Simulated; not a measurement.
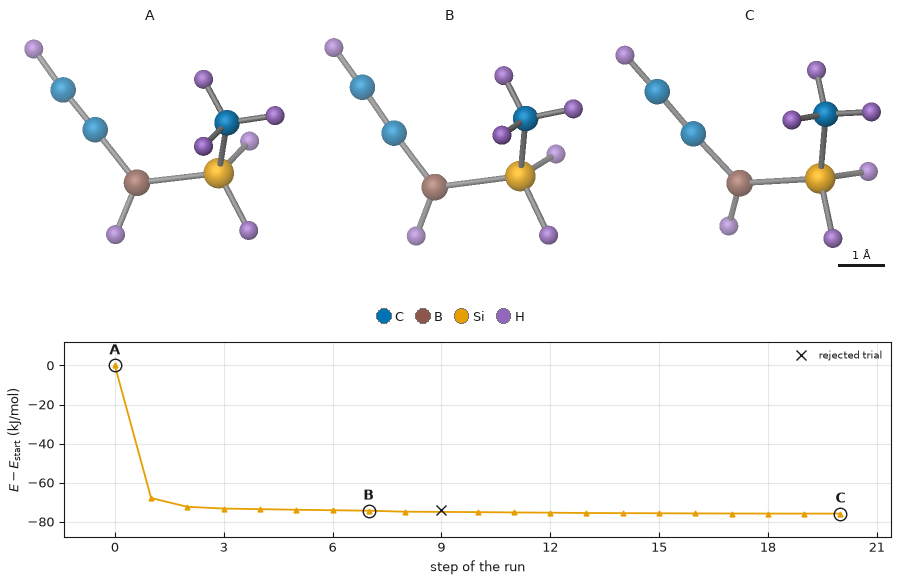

Frames of a relaxation of C₃H₇BSi (coarse preliminary run), marked on the history of the run. The picture is a ball-and-stick view, seen at a tilt.

The start comes from a force field.

Computed with an electronic-structure code, RKS PBE-D4/def2-SVP.

Input
```yaml
crystal:
  periodic: [false, false, false]
  atoms:
    - {symbol: C, position_ang: [-0.134300, 2.692300, 1.066000]}
    - {symbol: C, position_ang: [0.231500, 1.605000, 1.100900]}
    - {symbol: B, position_ang: [0.733100, 0.172000, 1.146300]}
    - {symbol: Si, position_ang: [-0.093400, -1.232800, 0.212600]}
    - {symbol: C, position_ang: [-0.225100, -0.849100, -1.623400]}
    - {symbol: H, position_ang: [-0.550200, 3.744600, 1.010800]}
    - {symbol: H, position_ang: [1.775200, -0.071000, 1.772100]}
    - {symbol: H, position_ang: [0.579900, -2.499000, 0.408200]}
    - {symbol: H, position_ang: [-1.533900, -1.339100, 0.778800]}
    - {symbol: H, position_ang: [0.808600, -0.752800, -1.976000]}
    - {symbol: H, position_ang: [-0.770700, -1.651100, -2.123500]}
    - {symbol: H, position_ang: [-0.743800, 0.125900, -1.738900]}
basis:
  gaussian: {orbitals: def2-SVP}
hamiltonian: {xc: pbe, dispersion: d4}
relax: {f_tol: 0.03, max_steps: 200}
```

Launched with:
```bash
dft run in.yaml --threads 4 --pin off --events-out ev --progress --plain --max-ram 10444MiB
```

Question: Describe the path.

Answer: After 19 accepted moves (20 points after the start) the energy has fallen by 75.9 kJ/mol. Largest force component: 12 eV/Å at the start, 0.019 eV/Å at the end. The line search rejected the trial step at point 9 of the run, counted from 0. The largest move after the best rigid fit is that of H7, 1.16 Å. By element the largest moves are H 1.16 Å, C 0.45 Å, B 0.39 Å, Si 0.16 Å. Near-neighbour distances that change, for instance: B3–Si4 1.878 → 2.024 Å, C1–C2 1.148 → 1.236 Å, Si4–H8 1.447 → 1.513 Å, C1–H6 1.133 → 1.083 Å. Bond angles that change, for instance: Si4–C5–H10 105.4° → 110.4°, H10–C5–H11 112.9° → 108.3°, B3–Si4–H8 112.5° → 109.3°. Among other motions, groups turn about B3–Si4 by about 50°. From step 0 to 7: H7 moves most (0.54 Å), energy −74.4 kJ/mol. From step 7 to 20: H7 moves most (0.64 Å), energy −1.50 kJ/mol.

| step | E − E(0), kJ/mol | largest force component, eV/Å | note |
| --- | --- | --- | --- |
| 0 | 0.00 | 11.5949 |  |
| 1 | -67.88 | 0.8590 |  |
| 2 | -72.37 | 0.3162 |  |
| 3 | -73.26 | 0.0684 |  |
| 4 | -73.56 | 0.0503 |  |
| 5 | -73.87 | 0.1450 |  |
| 6 | -74.13 | 0.0913 |  |
| 7 | -74.36 | 0.2811 |  |
| 8 | -74.87 | 0.1545 |  |
| 9 | -74.21 | 0.4169 | rejected |
| 10 | -75.08 | 0.1087 |  |
| 11 | -75.25 | 0.1295 |  |
| 12 | -75.37 | 0.1173 |  |
| 13 | -75.54 | 0.0410 |  |
| 14 | -75.62 | 0.0891 |  |
| 15 | -75.67 | 0.0858 |  |
| 16 | -75.74 | 0.0400 |  |
| 17 | -75.79 | 0.0040 |  |
| 18 | -75.82 | 0.0120 |  |
| 19 | -75.84 | 0.0378 |  |
| 20 | -75.85 | 0.0190 |  |

The run behind this (12 atoms in its input) took 18 s on 4 threads of AMD EPYC 7B13. The host was shared with other jobs. The program was a development build.
